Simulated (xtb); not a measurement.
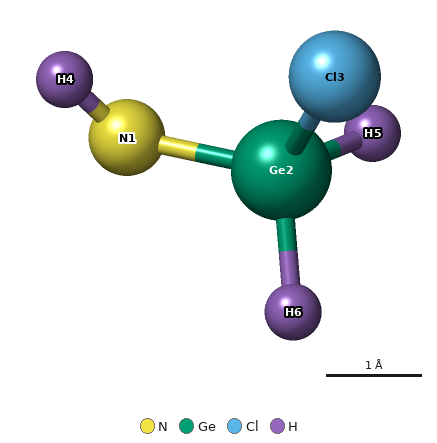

Fig. 1: The structure as given in the input (ball-and-stick view, seen at a tilt; atoms are numbered from 1 in the order of the input). Sticks mark near contacts.

**Frequency calculation, with input and output: GeNH3Cl (part 1 of 2)**

- system: GeNH3Cl, multiplicity 2, SMILES [NH][GeH2][Cl]
- method: GFN2-xTB (xtb 6.7.1 later snapshot)

The geometry was optimised with GFN2-xTB.

The input (mol.xyz)
```
6

N     -0.52572    -1.26829    -0.25527
Ge     0.36452     0.19287     0.10934
Cl    -0.75430     1.97980    -0.07096
H     -1.49388    -1.31038    -0.53323
H      1.55695     0.26056    -0.81551
H      0.89463     0.08144     1.51943
```

File xcontrol
```
$chrg 0
$spin 1
$end
```

Hardware: 1 thread of Arm Neoverse V1, 24 GiB of memory available, shared host.

Command:
```bash
xtb --raman --hess --input xcontrol --ptb -- mol.xyz > run.log
```

Output
```
* xtb version 6.7.1
   ID    Z sym.   atoms
    1    7 N      1
    2   32 Ge     2
    3   17 Cl     3
    4    1 H      4-6

           -------------------------------------------------
          |                Calculation Setup                |
           -------------------------------------------------

          program call               : xtb --raman --hess --input xcontrol --ptb -- mol.xyz
          coordinate file            : mol.xyz
          omp threads                :                     1

           -------------------------------------------------
          |                 G F N 2 - x T B                 |
           -------------------------------------------------

      * Hamiltonian:
        H0-scaling (s, p, d)           1.850000    2.230000    2.230000
        zeta-weighting                 0.500000
      * Dispersion:
        s8                             2.700000
        a1                             0.520000
        a2                             5.000000
        s9                             5.000000
      * Repulsion:
        kExp                           1.500000    1.000000
        rExp                           1.000000
      * Coulomb:
        alpha                          2.000000
        third order                    shell-resolved
        anisotropic                    true
        a3                             3.000000
        a5                             4.000000
        cn-shift                       1.200000
        cn-exp                         4.000000
        max-rad                        5.000000

          ...................................................
          :                      SETUP                      :
          :.................................................:
          :  # basis functions                  27          :
          :  # atomic orbitals                  25          :
          :  # shells                           11          :
          :  # electrons                        19          :
          :  max. iterations                   250          :
          :  Hamiltonian                  GFN2-xTB          :
          :  restarted?                      false          :
          :  GBSA solvation                  false          :
          :  PC potential                    false          :
          :  electronic temp.          300.0000000     K    :
          :  accuracy                    1.0000000          :
          :  -> integral cutoff          0.2500000E+02      :
          :  -> integral neglect         0.1000000E-07      :
          :  -> SCF convergence          0.1000000E-05 Eh   :
          :  -> wf. convergence          0.1000000E-03 e    :
          :  Broyden damping             0.4000000          :
          :  net charge                          0          :
          :  unpaired electrons                  1          :
          ...................................................

 iter      E             dE          RMSdq      gap      omega  full diag
   1    -10.3994010 -0.103994E+02  0.118E+01    4.36       0.0  T
   2    -10.0816677  0.317733E+00  0.108E+01    8.46       1.0  T
   3    -10.8969925 -0.815325E+00  0.306E+00    6.23       1.0  T
   4    -10.9184084 -0.214159E-01  0.298E+00    7.15       1.0  T
   5    -10.9243443 -0.593586E-02  0.142E+00    7.16       1.0  T
   6    -10.9276712 -0.332690E-02  0.115E+00    7.06       1.0  T
   7    -10.9288035 -0.113234E-02  0.358E-01    7.10       1.0  T
   8    -10.9289888 -0.185303E-03  0.138E-01    7.06       1.0  T
   9    -10.9289790  0.980274E-05  0.119E-01    7.07       1.0  T
  10    -10.9290095 -0.304586E-04  0.230E-02    7.06       1.8  T
  11    -10.9290098 -0.356402E-06  0.224E-02    7.06       1.8  T
  12    -10.9290095  0.272727E-06  0.249E-02    7.06       1.6  T
  13    -10.9290101 -0.557822E-06  0.184E-02    7.06       2.2  T
  14    -10.9290105 -0.396295E-06  0.146E-03    7.06      28.0  T
  15    -10.9290105  0.121985E-08  0.162E-03    7.06      25.2  T
  16    -10.9290105 -0.284020E-08  0.419E-04    7.06      97.4  T
  17    -10.9290105 -0.349866E-09  0.329E-04    7.06     124.1  T

   *** convergence criteria satisfied after 17 iterations ***

         #    Occupation            Energy/Eh            Energy/eV
      -------------------------------------------------------------
         1        2.0000           -1.0576155             -28.7792
       ...           ...                  ...                  ...
         4        2.0000           -0.4926786             -13.4065
         5        2.0000           -0.4724050             -12.8548
         6        2.0000           -0.4676362             -12.7250
         7        2.0000           -0.4450157             -12.1095
         8        2.0000           -0.4380567             -11.9201
         9        1.7896           -0.4112267             -11.1900
        10        1.2104           -0.4087140             -11.1217 (HOMO)
        11                         -0.1492117              -4.0603 (LUMO)
        12                         -0.0940755              -2.5599
        13                         -0.0772158              -2.1011
        14                         -0.0570625              -1.5527
        15                          0.0144025               0.3919
       ...                                ...                  ...
        25                          1.0560358              28.7362
      -------------------------------------------------------------
                  HL-Gap            0.2595023 Eh            7.0614 eV
             Fermi-level           -0.3444666 Eh           -9.3734 eV

 SCC (total)                   0 d,  0 h,  0 min,  0.004 sec
 SCC setup                      ...        0 min,  0.000 sec (  1.523%)
 Dispersion                     ...        0 min,  0.000 sec (  0.603%)
 classical contributions        ...        0 min,  0.000 sec (  0.149%)
 integral evaluation            ...        0 min,  0.000 sec ( 12.019%)
 iterations                     ...        0 min,  0.003 sec ( 66.050%)
 molecular gradient             ...        0 min,  0.001 sec ( 17.972%)
 printout                       ...        0 min,  0.000 sec (  1.350%)

         :::::::::::::::::::::::::::::::::::::::::::::::::::::
         ::                     SUMMARY                     ::
         :::::::::::::::::::::::::::::::::::::::::::::::::::::
         :: total energy             -10.883500380489 Eh    ::
         :: gradient norm              0.000059910534 Eh/a0 ::
         :: HOMO-LUMO gap              7.061415943046 eV    ::
         ::.................................................::
         :: SCC energy               -10.929009564524 Eh    ::
         :: -> isotropic ES            0.005567039508 Eh    ::
         :: -> anisotropic ES          0.000654259605 Eh    ::
         :: -> anisotropic XC          0.004786400353 Eh    ::
         :: -> dispersion             -0.002972188623 Eh    ::
         :: repulsion energy           0.045509184034 Eh    ::
         :: add. restraining           0.000000000000 Eh    ::
         :: total charge               0.000000000000 e     ::
         :::::::::::::::::::::::::::::::::::::::::::::::::::::

           -------------------------------------------------
          |                Numerical Hessian                |
           -------------------------------------------------
step length          :   0.00500
SCC accuracy         :   0.30000
Hessian scale factor :   1.00000
frozen atoms in %    :   0.00000    0
RMS gradient         :   0.00006
estimated CPU  time      0.00 min
Hessian matrix computed using GFN2-xTB.

           -------------------------------------------------
          |                      P T B                      |
           -------------------------------------------------

                              @@@ @

Calculating vibrational intensities using PTB ...
estimated CPU  time      0.01 min
... done.

writing file <hessian>, containing the non-mass-weighted Hessian matrix in atomic units (Eₕ/Bohr²).

 projected vibrational frequencies (cm⁻¹)
eigval :       -0.00    -0.00    -0.00     0.00     0.00     0.00
eigval :      150.44   207.66   352.39   360.47   551.55   572.55
eigval :      646.48   680.43   810.04  1860.23  1870.26  3434.44
           -------------------------------------------------
          |                Property Printout                |
           -------------------------------------------------

    * Orbital Energies and Occupations

         #    Occupation            Energy/Eh            Energy/eV
      -------------------------------------------------------------
         1        2.0000           -1.0576155             -28.7792
         2        2.0000           -0.6535466             -17.7839
         3        2.0000           -0.5783432             -15.7375
         4        2.0000           -0.4926787             -13.4065
         5        2.0000           -0.4724047             -12.8548
         6        2.0000           -0.4676360             -12.7250
         7        2.0000           -0.4450157             -12.1095
         8        2.0000           -0.4380566             -11.9201
         9        1.7896           -0.4112274             -11.1901
        10        1.2104           -0.4087142             -11.1217 (HOMO)
        11                         -0.1492113              -4.0602 (LUMO)
        12                         -0.0940754              -2.5599
        13                         -0.0772156              -2.1011
        14                         -0.0570625              -1.5528
        15                          0.0144025               0.3919
        16                          0.0144993               0.3945
        17                          0.0185352               0.5044
        18                          0.0242391               0.6596
        19                          0.0605617               1.6480
        20                          0.0897052               2.4410
        21                          0.1145103               3.1160
       ...                                ...                  ...
        25                          1.0560359              28.7362
      -------------------------------------------------------------
                  HL-Gap            0.2595029 Eh            7.0614 eV
             Fermi-level           -0.3444668 Eh           -9.3734 eV

     #   Z          covCN         q      C6AA      α(0)
Molecule has the following symmetry elements: (sigma)
It seems to be the Cs point group
     1   7          1.696    -0.299    28.450     7.884
     2  32          3.523     0.207   169.345    23.456
     3  17          0.816    -0.153   103.843    15.589
     4   1          0.861     0.184     1.192     1.711
     5   1          0.935     0.030     2.579     2.511
     6   1          0.935     0.030     2.579     2.511

 Mol. C6AA /au·bohr⁶  :       1070.241875
 Mol. C8AA /au·bohr⁸  :      52828.023455
 Mol. α(0) /au        :         53.661728

Wiberg/Mayer (AO) data.
largest (>0.10) Wiberg bond orders for each atom
```
